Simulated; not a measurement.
**blue phosphorene on HfC(111): work function and capacitance**

Aim: how a film of blue phosphorene changes the work function of HfC(111), and how thick it looks to a field.

Method: plane-wave DFT, PBEsol-D3(BJ), built-in PAW.

## 1. The starting structure

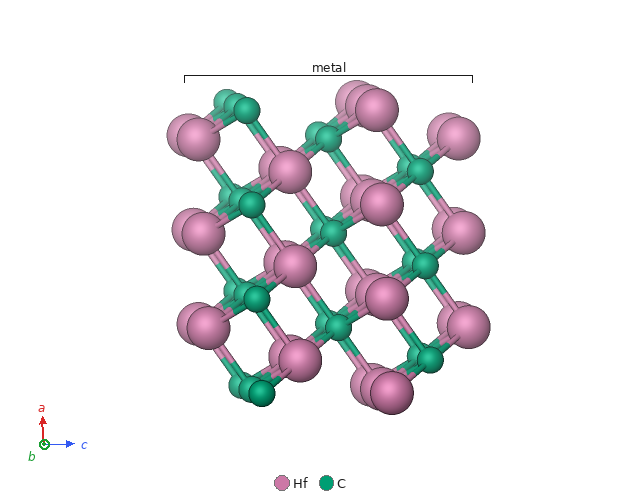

Start, viewed from the side, with the c axis across the page; hafnium pink, carbon teal. 3×2×1 cells are drawn. Some periodic images of atoms are drawn too.

The cell holds 7 atoms: 4 Hf and 3 C. Its edges and angles: a = 3.280 Å, b = 3.280 Å, c = 26.039 Å, α = 90.0°, β = 90.0°, γ = 120.0°. Vacuum lies along c.

## 2. The bare metal

The metal alone, strained to the film's lattice, gives the work function from which the change is counted. The dipole correction removes the false field that a one-sided slab makes across the periodic vacuum, so each face gets a flat vacuum level of its own.

Contents of input.yaml:

```yaml
crystal:
  lattice:
    - [3.28, 0.0, 0.0]
    - [-1.64, 2.8405633244, 0.0]
    - [0.0, 0.0, 26.0386277622]
  atoms:
    - { symbol: Hf, position: [0.66666667, 0.33333333, 0.3456403341] }
    - { symbol: C, position: [0.0, 0.0, 0.3970935561] }
    - { symbol: Hf, position: [0.33333333, 0.66666667, 0.448546778] }
    - { symbol: C, position: [0.66666667, 0.33333333, 0.5] }
    - { symbol: Hf, position: [0.0, 0.0, 0.551453222] }
    - { symbol: C, position: [0.33333333, 0.66666667, 0.6029064439] }
    - { symbol: Hf, position: [0.66666667, 0.33333333, 0.6543596659] }
kpoints:
  mp_grid: { grid: [12, 12, 1] }
hamiltonian:
  xc: pbesol
  dispersion: d3bj
scf:
  occupations: { method: fermi_dirac, width: 0.1 }
  convergence: { dr2_threshold: 1.0e-09 }
efield:
  axis: 3
  dipole_correction: true
  ramp_position: 0.97
  ramp_width: 0.06
relax:
  f_tol: 0.01
  max_steps: 90
  constraints: [{ sites: [0, 1, 2] }]
output:
  write_potential: true
  write_density: true
  volumetric_format: npy
```

Started as:

```sh
dft run input.yaml --threads 4 --pin off --max-ram 6144MiB --backend cpu --events-out ev --progress --plain --runs-dir out
```

Numbers of over 12 decimals in the logs are rounded to 6 here.

What it wrote:

```text
Engine: dft, aarch64-unknown-linux-gnu
Pseudopotentials: kind: paw
Pseudopotential: Hf, paw, valence charge 26, recommended cutoff 420 eV (normal), Hf.paw
Pseudopotential: C, paw, valence charge 4, recommended cutoff 420 eV (normal), C.paw
Functional definition: PBEsol
  exchange = pbesol_x
  correlation = pbesol_c
Crystal: 7 atoms, lattice volume = 242.603 Å³
Basis set: ecut = 420 eV, 4851 PW (Γ), exchange–correlation on 48×48×360 points (8 copies of the dense FFT grid, shifted against one another)
Bands: 70, of which v1, the nominal top of the filled ones, is band 58 counted from 1 (57 counted from 0)
Symmetry: 6 space group operations
k-points: 19 of 144 (time reversal used)
Non-local potential: Hf, projectors of the file, l = 0: 3, l = 1: 2, l = 2: 2, l = 3: 3
Non-local potential: C, projectors of the file, l = 0: 2, l = 1: 2, l = 2: 1
PAW form: soft (Blöchl's): semilocal exchange-correlation on the pseudo side does not see the compensation charge
PAW frozen core: Hf, regenerated for the run's functional, and the local potential with it (the file was generated under x = pbe(κ = 0.804, μ = 0.219515), c = pbe(β = 0.066725))
PAW frozen core: C, regenerated for the run's functional, and the local potential with it (the file was generated under x = pbe(κ = 0.804, μ = 0.219515), c = pbe(β = 0.066725))
PAW one-centre angular grid: Hf, 590 points (default); XC on 64 Gauss nodes
PAW one-centre angular grid: C, 110 points (default); XC on 64 Gauss nodes
Initial density: superposition of atomic densities (neutral atoms: chi_scale 0, normalization atom), corrected by the library's trained network
Initial wavefunctions: pseudopotential atomic-orbital guess
Functional: x = pbesol(κ = 0.804, μ = 0.123457), c = pbesol(β = 0.046)
SCF iter   1: F=—  HF=-63137.821345 eV  |F-HF|=—  |Δ(HF+E_count)|=         —  Δρ=6.60e-3  dr2=1.57e0  ethr=1.77e-3  p=0.000 e·Å  D=4.96e-15 V/Å  ΔV_dip=-0.00 eV  dr2_dipole=6.12e-6  V_vac-E_F(+/−)=4.83/4.83 eV  ⟨swp⟩=6.8  Hψ=4820  notcnv=0  defer=10
efield: sawtooth ramp at fractional position 0.9700 (set: `efield.ramp_position`, or a place that a band, a saddle search or an elastic batch's reference lends), width 0.0600; the density the first Hamiltonian is built on has a dipole p = 0.000 e·Å; the dipole correction subtracts the counter field D = 4.96e-15 V/Å, which shifts the + side's vacuum level by -0.00 eV against the − side's; the planar-averaged density in the ramp window peaks in size at 4.1e-5 e/Å³
preconditioner: auto → LDOS  [metal: Δε(μ)=0.009 eV  Ē_g=17.081 eV  σ=0.100 eV  W_gap=0.02  n_scr=60 (ndim 8)  ℏωp=24.8 eV  f_vac=0.542  D(μ)=4.91/eV (n_scr^D=14)  β→1.0]
SCF iter   2: F=—  HF=-63137.715366 eV  |F-HF|=—  |Δ(HF+E_count)|=   1.06e-1  Δρ=4.55e-3  dr2=6.96e-2  ethr=1.35e-3  p=-0.000 e·Å  D=-2.25e-5 V/Å  ΔV_dip=0.00 eV  dr2_dipole=1.26e-5  V_vac-E_F(+/−)=4.66/4.66 eV  ⟨swp⟩=2.7  Hψ=1879  notcnv=0  defer=39
SCF iter   3: F=—  HF=-63137.704755 eV  |F-HF|=—  |Δ(HF+E_count)|=   1.06e-2  Δρ=2.28e-3  dr2=1.88e-2  ethr=6.00e-5  p=-0.000 e·Å  D=-7.76e-6 V/Å  ΔV_dip=0.00 eV  dr2_dipole=2.98e-7  V_vac-E_F(+/−)=4.67/4.67 eV  ⟨swp⟩=2.7  Hψ=2678  notcnv=0  defer=39
SCF iter   4: F=—  HF=-63137.700701 eV  |F-HF|=—  |Δ(HF+E_count)|=   4.05e-3  Δρ=4.68e-4  dr2=1.11e-3  ethr=1.62e-5  p=-0.000 e·Å  D=-2.54e-6 V/Å  ΔV_dip=0.00 eV  dr2_dipole=5.37e-8  V_vac-E_F(+/−)=4.64/4.64 eV  ⟨swp⟩=2.1  Hψ=1737  notcnv=0  defer=39
SCF iter   5: F=—  HF=-63137.700824 eV  |F-HF|=—  |Δ(HF+E_count)|=   1.23e-4  Δρ=2.33e-4  dr2=1.72e-4  ethr=9.56e-7  p=0.000 e·Å  D=1.25e-6 V/Å  ΔV_dip=-0.00 eV  dr2_dipole=6.77e-10  V_vac-E_F(+/−)=4.62/4.62 eV  ⟨swp⟩=2.1  Hψ=2327  notcnv=0  defer=39
SCF iter   6: F=—  HF=-63137.700764 eV  |F-HF|=—  |Δ(HF+E_count)|=   6.00e-5  Δρ=6.82e-5  dr2=1.33e-5  ethr=1.48e-7  p=0.000 e·Å  D=1.58e-6 V/Å  ΔV_dip=-0.00 eV  dr2_dipole=2.75e-9  V_vac-E_F(+/−)=4.61/4.61 eV  ⟨swp⟩=2.6  Hψ=2687  notcnv=0  defer=39
SCF iter   7: F=—  HF=-63137.700789 eV  |F-HF|=—  |Δ(HF+E_count)|=   2.47e-5  Δρ=3.43e-5  dr2=3.00e-6  ethr=1.15e-8  p=0.000 e·Å  D=7.73e-7 V/Å  ΔV_dip=-0.00 eV  dr2_dipole=1.79e-10  V_vac-E_F(+/−)=4.61/4.61 eV  ⟨swp⟩=2.9  Hψ=2979  notcnv=0  defer=39
SCF iter   8: F=—  HF=-63137.700644 eV  |F-HF|=—  |Δ(HF+E_count)|=   1.44e-4  Δρ=1.23e-5  dr2=4.69e-7  ethr=2.59e-9  p=0.000 e·Å  D=5.09e-7 V/Å  ΔV_dip=-0.00 eV  dr2_dipole=1.11e-10  V_vac-E_F(+/−)=4.61/4.61 eV  ⟨swp⟩=2.2  Hψ=2447  notcnv=0  defer=39
SCF iter   9: F=—  HF=-63137.700645 eV  |F-HF|=—  |Δ(HF+E_count)|=   6.62e-7  Δρ=4.24e-6  dr2=5.71e-8  ethr=4.05e-10  p=0.000 e·Å  D=1.42e-7 V/Å  ΔV_dip=-0.00 eV  dr2_dipole=1.71e-12  V_vac-E_F(+/−)=4.61/4.61 eV  ⟨swp⟩=3.1  Hψ=2650  notcnv=0  defer=39
SCF iter  10: F=—  HF=-63137.700645 eV  |F-HF|=—  |Δ(HF+E_count)|=   7.76e-8  Δρ=1.50e-6  dr2=7.62e-9  ethr=4.92e-11  p=0.000 e·Å  D=2.55e-8 V/Å  ΔV_dip=-0.00 eV  dr2_dipole=5.79e-13  V_vac-E_F(+/−)=4.61/4.61 eV  ⟨swp⟩=2.4  Hψ=2512  notcnv=0  defer=39
SCF iter  11: F=—  HF=-63137.700645 eV  |F-HF|=—  |Δ(HF+E_count)|=   1.14e-9  Δρ=7.74e-7  dr2=2.30e-9  ethr=6.57e-12  p=0.000 e·Å  D=1.34e-8 V/Å  ΔV_dip=-0.00 eV  dr2_dipole=2.32e-12  V_vac-E_F(+/−)=4.61/4.61 eV  ⟨swp⟩=3.3  Hψ=2927  notcnv=0  defer=39
SCF iter  12: F=-63137.700645 eV  HF=-63137.700645 eV  |F-HF|=6.26e-10  |Δ(HF+E_count)|=   4.48e-9  Δρ=3.95e-7  dr2=6.09e-10  ethr=1.00e-12  p=0.000 e·Å  D=1.16e-8 V/Å  ΔV_dip=-0.00 eV  dr2_dipole=5.56e-14  V_vac-E_F(+/−)=4.61/4.61 eV  ⟨swp⟩=12.9  Hψ=12368  notcnv=0
SCF 1 converged in 12 iterations: F = -63137.700645 eV  dr2 = 6.09e-10
  greatest PAW one-centre occupation: 0.998 electrons in one spin orbital (limit 2), on the Hf atom at site 0 (counted from 0), in its partial waves of l = 3
relax step   1: F+E_penalty+E_count = -63137.70064512 eV  Δ(F+E_penalty+E_count) = +0.000e0 eV  max|allowed force component| = 1.961e0 eV/Å  Δτ_max = 0.0000 Å  (12 SCF iters, accepted)
Initial density: handed on by an earlier stage of this run
Initial wavefunctions: those handed on with the density
iter 1 solved again at ethr=1.94e-4 eV; its pass at ethr=3.10e-3 eV (dr2=2.25e-1 eV) is discarded
SCF iter   1: F=—  HF=-63137.991582 eV  |F-HF|=—  |Δ(HF+E_count)|=         —  Δρ=8.07e-3  dr2=2.23e-1  ethr=1.94e-4  p=0.000 e·Å  D=1.15e-8 V/Å  ΔV_dip=-0.00 eV  dr2_dipole=2.70e-2  V_vac-E_F(+/−)=4.61/4.61 eV  ⟨swp⟩=1.8  Hψ=4657  notcnv=0  defer=39
[...]
SCF iter  13: F=-63137.975755 eV  HF=-63137.975755 eV  |F-HF|=8.29e-10  |Δ(HF+E_count)|=   3.78e-9  Δρ=3.35e-7  dr2=3.80e-10  ethr=1.00e-12  p=-0.005 e·Å  D=-3.99e-3 V/Å  ΔV_dip=0.10 eV  dr2_dipole=5.34e-12  V_vac-E_F(+/−)=4.71/4.61 eV  ⟨swp⟩=7.7  Hψ=10063  notcnv=0
SCF 3 converged in 13 iterations: F = -63137.975755 eV  dr2 = 3.80e-10
relax step   3: F+E_penalty+E_count = -63137.97575505 eV  Δ(F+E_penalty+E_count) = -1.207e-2 eV  max|allowed force component| = 7.869e-1 eV/Å  Δτ_max = 0.1478 Å  (13 SCF iters, accepted)
[...]
relax step   4: F+E_penalty+E_count = -63138.00312070 eV  Δ(F+E_penalty+E_count) = -2.737e-2 eV  max|allowed force component| = 4.132e-2 eV/Å  Δτ_max = 0.0639 Å  (12 SCF iters, accepted)
[...]
relax step   5: F+E_penalty+E_count = -63138.00308100 eV  Δ(F+E_penalty+E_count) = +3.970e-5 eV  max|allowed force component| = 5.502e-2 eV/Å  Δτ_max = 0.0140 Å  (10 SCF iters, rejected (line search))
SCF iter   1: F=—  HF=-63138.003580 eV  |F-HF|=—  |Δ(HF+E_count)|=         —  Δρ=4.26e-4  dr2=4.80e-3  ethr=4.02e-5  p=-0.006 e·Å  D=-4.38e-3 V/Å  ΔV_dip=0.11 eV  dr2_dipole=2.11e-3  V_vac-E_F(+/−)=4.71/4.60 eV  ⟨swp⟩=2.0  Hψ=1913  notcnv=0  defer=37
efield: sawtooth ramp at fractional position 0.9700 (set: `efield.ramp_position`, or a place that a band, a saddle search or an elastic batch's reference lends), width 0.0600; the density the first Hamiltonian is built on has a dipole p = -0.006 e·Å; the dipole correction subtracts the counter field D = -4.38e-3 V/Å, which shifts the + side's vacuum level by +0.11 eV against the − side's; the planar-averaged density in the ramp window peaks in size at 1.7e-7 e/Å³
preconditioner: auto → LDOS  [metal: Δε(μ)=0.039 eV  Ē_g=17.051 eV  σ=0.100 eV  W_gap=0.10  n_scr=60 (ndim 8)  ℏωp=24.8 eV  f_vac=0.554  D(μ)=4.77/eV (n_scr^D=14)  β→1.0]
SCF iter   2: F=—  HF=-63138.003486 eV  |F-HF|=—  |Δ(HF+E_count)|=   9.38e-5  Δρ=2.35e-4  dr2=2.14e-4  ethr=4.14e-6  p=-0.006 e·Å  D=-4.21e-3 V/Å  ΔV_dip=0.11 eV  dr2_dipole=1.06e-7  V_vac-E_F(+/−)=4.71/4.60 eV  ⟨swp⟩=1.9  Hψ=1601  notcnv=0  defer=36
SCF iter   3: F=—  HF=-63138.003458 eV  |F-HF|=—  |Δ(HF+E_count)|=   2.79e-5  Δρ=1.40e-4  dr2=7.72e-5  ethr=1.85e-7  p=-0.006 e·Å  D=-4.27e-3 V/Å  ΔV_dip=0.11 eV  dr2_dipole=6.58e-7  V_vac-E_F(+/−)=4.71/4.60 eV  ⟨swp⟩=3.0  Hψ=2452  notcnv=0  defer=36
SCF iter   4: F=—  HF=-63138.003444 eV  |F-HF|=—  |Δ(HF+E_count)|=   1.41e-5  Δρ=2.36e-5  dr2=6.42e-6  ethr=6.66e-8  p=-0.006 e·Å  D=-4.28e-3 V/Å  ΔV_dip=0.11 eV  dr2_dipole=1.62e-6  V_vac-E_F(+/−)=4.71/4.60 eV  ⟨swp⟩=2.0  Hψ=2097  notcnv=0  defer=36
SCF iter   5: F=—  HF=-63138.003288 eV  |F-HF|=—  |Δ(HF+E_count)|=   1.56e-4  Δρ=9.71e-6  dr2=5.60e-7  ethr=5.53e-9  p=-0.006 e·Å  D=-4.30e-3 V/Å  ΔV_dip=0.11 eV  dr2_dipole=6.20e-8  V_vac-E_F(+/−)=4.71/4.60 eV  ⟨swp⟩=2.0  Hψ=2004  notcnv=0  defer=36
SCF iter   6: F=—  HF=-63138.003288 eV  |F-HF|=—  |Δ(HF+E_count)|=   8.30e-8  Δρ=4.07e-6  dr2=9.20e-8  ethr=4.83e-10  p=-0.006 e·Å  D=-4.32e-3 V/Å  ΔV_dip=0.11 eV  dr2_dipole=9.16e-9  V_vac-E_F(+/−)=4.71/4.60 eV  ⟨swp⟩=2.0  Hψ=2199  notcnv=0  defer=36
SCF iter   7: F=—  HF=-63138.003288 eV  |F-HF|=—  |Δ(HF+E_count)|=   4.95e-8  Δρ=2.17e-6  dr2=2.56e-8  ethr=7.93e-11  p=-0.006 e·Å  D=-4.33e-3 V/Å  ΔV_dip=0.11 eV  dr2_dipole=1.98e-9  V_vac-E_F(+/−)=4.71/4.60 eV  ⟨swp⟩=2.3  Hψ=2311  notcnv=0  defer=36
SCF iter   8: F=—  HF=-63138.003288 eV  |F-HF|=—  |Δ(HF+E_count)|=   1.83e-8  Δρ=8.53e-7  dr2=2.22e-9  ethr=2.21e-11  p=-0.006 e·Å  D=-4.34e-3 V/Å  ΔV_dip=0.11 eV  dr2_dipole=2.03e-11  V_vac-E_F(+/−)=4.71/4.60 eV  ⟨swp⟩=2.2  Hψ=2385  notcnv=0  defer=36
SCF iter   9: F=-63138.003288 eV  HF=-63138.003288 eV  |F-HF|=1.75e-9  |Δ(HF+E_count)|=   1.21e-8  Δρ=3.56e-7  dr2=9.22e-10  ethr=1.00e-12  p=-0.006 e·Å  D=-4.34e-3 V/Å  ΔV_dip=0.11 eV  dr2_dipole=1.93e-10  V_vac-E_F(+/−)=4.71/4.60 eV  ⟨swp⟩=12.6  Hψ=11583  notcnv=0
SCF 6 converged in 9 iterations: F = -63138.003288 eV  dr2 = 9.22e-10
relax step   6: F+E_penalty+E_count = -63138.00328789 eV  Δ(F+E_penalty+E_count) = -1.672e-4 eV  max|allowed force component| = 7.768e-4 eV/Å  Δτ_max = 0.0068 Å  (9 SCF iters, accepted)
NSCF: frozen V_eff on 19 k-points
the band table was solved once a step of the walk had ended and its energy, with any forces and stress, was formed, with the checks that follow a solve (6526 applications of the Hamiltonian). They found nothing against the state; the energy, forces and stress were not computed again (output.eigenvalues in the input reference)
WARN: The output density's exchange-correlation potential varies sharply where the density is thin. Do not read a vacuum level from v_tot or v_xc, or from such a field of the output density. On a cell that repeats whose density bears no net charge and no dipole along the vacuum's axis use v_es (v_loc + v_h of the components); under efield.dipole_correction with no amplitude use v_es + v_field, which holds any externa [...]
SCF converged after 9 iterations
Free energy (F): -63138.003288 eV
Harris-Foulkes:  -63138.003288 eV  (|F-HF|=1.75e-9)
Internal energy: -63137.849083 eV  (E = F + TS)
E sigma→0 (E₀):  -63137.926185 eV
Entropy (-TS):   -0.154205 eV (-22.029 meV/atom)
Fermi energy:    5.492549 eV
Dipole field:    D = -0.004323 V/Å  (p = -0.005795 e·Å, saw-weighted, corrected)
Work function:   Φ+ = 4.7110 eV   Φ− = 4.5984 eV
Levels:          The Fermi level and band energies are counted from a zero that moves with the ramp; work functions are not
--- Per-component energies (eV) ---
  E_band       = -1354.181627
  E_kinetic    = 1958.865582
  E_local      = -238234.451260  (includes V_loc(G=0)·N_el)
  E_nonlocal   = -4872.576423
  E_hartree    = 117689.094932
  E_xc         = -1334.485200
  E_vxc        = -1242.803443  (∫ρ·V_xc dr)
  E_paw        = -27514.186714  (= ΣΔE_a)
  E_vpaw       = 5658.633900  (= ΣTr[D̂ρ^β])
  E_aug_tail   = 0.000016  (compensation charges beyond the density's cutoff)
  E_efield     = 0.000013  (sawtooth field / dipole correction)
  E_vefield    = -0.044510  (∫n·V_field dr)
  E_ewald      = 89166.841667
  E_disp       = -2.019363  (pairwise vdW)
  E_core_change = 5.067668  (= ΣΔE_core)
  E_smearing   = -0.154205  (= −TS)
  E_closure    = -0.000000  (closes the sum)
  Σ components = -63138.003288   (vs F -63138.003288, Δ=0.00e0)
--- Forces (eV/Å), atoms counted from 1 ---
  atom   1  Hf    -0.00000000     0.00000000     2.13536449
  atom   2  C      0.00000000    -0.00000000    -1.75143843
  atom   3  Hf    -0.00000000     0.00000000    -0.38613314
  atom   4  C     -0.00000000     0.00000000     0.00010853
  atom   5  Hf     0.00000000    -0.00000000     0.00065378
  atom   6  C     -0.00000000     0.00000000     0.00077679
  atom   7  Hf     0.00000000    -0.00000000     0.00065471
  max |Σ_I F_I| component: 1.33e-5 eV/Å
--- Band table (eV; the first three rows and the last of 19) ---
  k-point 0: bands = [... 54 lower, 4.3919, 4.3919, 4.7594, 5.0692, 6.3757, 6.5181, 6.5181, 7.5171, ... 8 higher]
  k-point 1: bands = [... 54 lower, 3.8989, 4.3112, 4.8589, 5.0954, 6.1089, 6.5346, 6.6680, 7.1102, ... 8 higher]
  k-point 2: bands = [... 54 lower, 3.4885, 4.1215, 4.8201, 5.0808, 5.4465, 6.5353, 6.8401, 7.1160, ... 8 higher]
  k-point 18: bands = [... 54 lower, 2.7462, 2.9971, 5.4107, 5.4863, 5.9457, 6.1944, 7.7988, 8.5328, ... 8 higher]
--- Relaxed structure (6 steps of the walk, 5 accepted, 0 SCFs on fresh bases) ---
  F+E_penalty+E_count = -63138.00328789 eV   max|allowed force component| = 7.768e-4 eV/Å
  atoms:
    - { symbol: Hf, position: [0.666667, 0.333333, 0.3456403341] }
    - { symbol: C, position: [5.211250928537753e-17, 5.2867763131549054e-17, 0.3970935561] }
    - { symbol: Hf, position: [0.333333, 0.666667, 0.448546778] }
    - { symbol: C, position: [0.666667, 0.333333, 0.498535] }
    - { symbol: Hf, position: [5.211250928537691e-17, 5.286776313154908e-17, 0.546391] }
    - { symbol: C, position: [0.333333, 0.666667, 0.602202] }
    - { symbol: Hf, position: [0.666667, 0.333333, 0.644538] }
```

Run time: 54 s. Hardware: 4 threads of Arm Neoverse V2, shared host; peak memory 0.8 GiB.

The steps of the relaxation:

| step | energy less that of the first step (eV) | largest force component (eV/Å) |
| --- | --- | --- |
| 1 | 0.0000 | 1.9609 |
| 2 | -0.2630 | 1.0710 |
| 3 | -0.2751 | 0.7869 |
| 4 | -0.3025 | 0.0413 |
| 5 | -0.3024 | 0.0550 |
| 6 | -0.3026 | 0.0008 |

Relaxation step 5 was tried and not accepted.

Forces are held to the 6 operations that the run works with; a distortion that breaks them can't arise in this run.

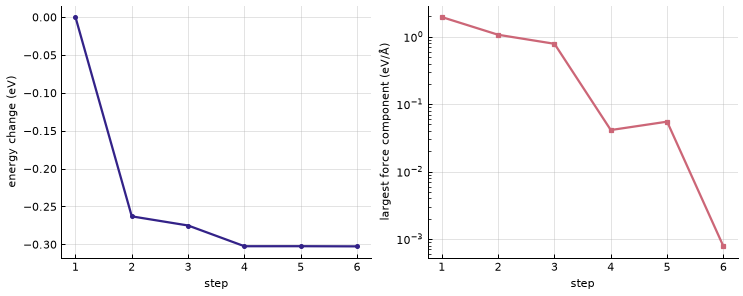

Energy and largest force along the relaxation.

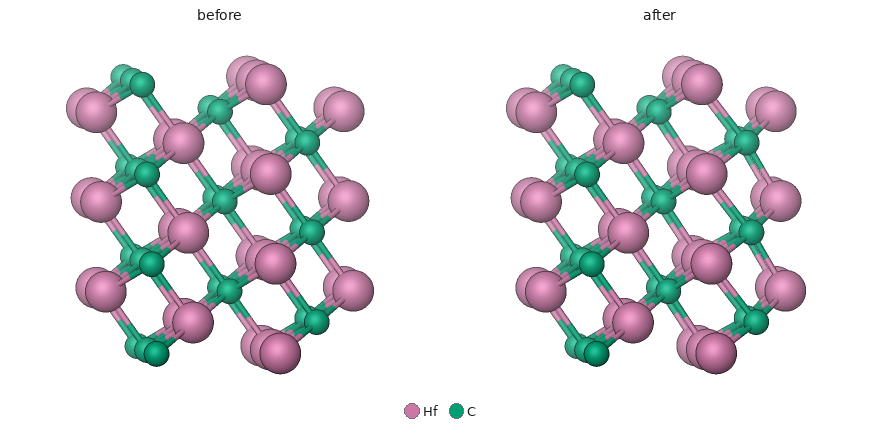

The structure before and after the relaxation, drawn at the same scale.

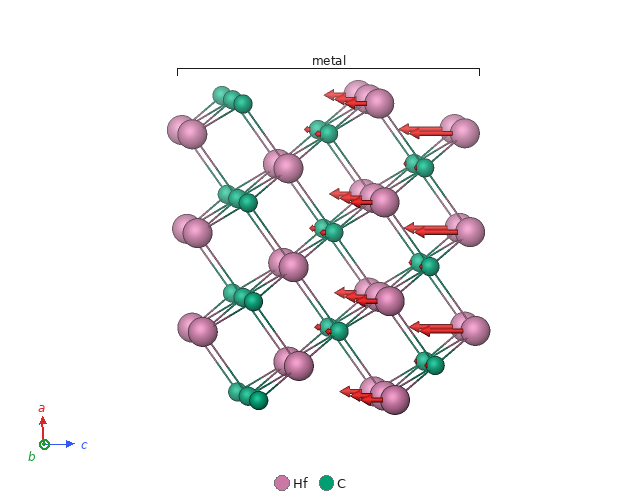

Displacements in the relaxation, exaggerated; the longest in the cell stands for 0.26 Å. 3×2×1 cells are drawn. Some periodic images of atoms are drawn too.

The atoms that moved most (Å):

| atom | dx | dy | dz | length |
| --- | --- | --- | --- | --- |
| Hf7 | 0.000 | 0.000 | -0.256 | 0.256 |
| Hf5 | 0.000 | 0.000 | -0.132 | 0.132 |
| C4 | 0.000 | 0.000 | -0.038 | 0.038 |
| C6 | 0.000 | 0.000 | -0.018 | 0.018 |

Final coordinates:

```cif
data_structure
_symmetry_space_group_name_H-M 'P 1'
_symmetry_Int_Tables_number 1
_cell_length_a 3.2800
_cell_length_b 3.2800
_cell_length_c 26.0386
_cell_angle_alpha 90.000
_cell_angle_beta 90.000
_cell_angle_gamma 120.000
_cell_volume 242.60
loop_
_atom_site_label
_atom_site_type_symbol
_atom_site_fract_x
_atom_site_fract_y
_atom_site_fract_z
_atom_site_occupancy
Hf1 Hf 0.66667 0.33333 0.34564 1
C2 C 0.00000 0.00000 0.39709 1
Hf3 Hf 0.33333 0.66667 0.44855 1
C4 C 0.66667 0.33333 0.49854 1
Hf5 Hf 0.00000 0.00000 0.54639 1
C6 C 0.33333 0.66667 0.60220 1
Hf7 Hf 0.66667 0.33333 0.64454 1
```

This step gave:

```yaml
energy_at_zero_smearing: -63137.9262 eV
work_function_upper_face: 4.711 eV
work_function_lower_face: 4.598 eV
dipole_along_the_normal: -0.005795 e·Å
step_between_the_vacuum_levels: 0.1126 eV
```

Running mean over 2.68 and then 4.44 Å of the planar mean; the ramp of the sawtooth is left out. Electron's electrostatic potential energy less the Fermi level against z:

| z (Å) | electron's electrostatic potential energy less the Fermi level (eV) |
| --- | --- |
| 4 | 4.55 |
| 6 | 2.74 |
| 8 | -2.82 |
| 10 | -7.85 |
| 12 | -9.00 |
| 14 | -9.25 |
| 16 | -7.89 |
| 18 | -2.36 |
| 20 | 3.25 |
| 22 | 4.68 |

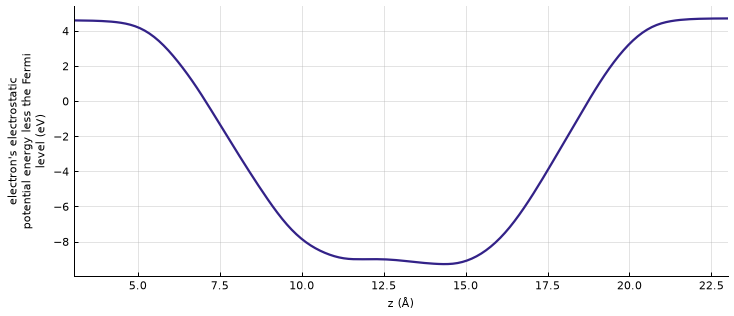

Electron's electrostatic potential energy less the Fermi level against z.

The relaxation took 6 steps and lowered the energy by 0.30 eV; the largest force on the free atoms ends at 7.8e-4 eV/Å.

The work function of the upper face is 4.71 eV.

[end of part 1 of 5]

[Logs are printed without paths, hosts, clocks, repeated set-up lines and the standing remarks that a program may print on its own settings, such as how far it seeks lower states.]

[Hosts, paths, dates, database ids (printed as entryN), source tags and the programs' standing remarks are cut or masked in the printed files.]

[Maps of the electrostatic potential energy from the program leave out the sawtooth potential of an applied field or a dipole correction, so their vacuum need not be flat; planar profiles and work functions include it.]
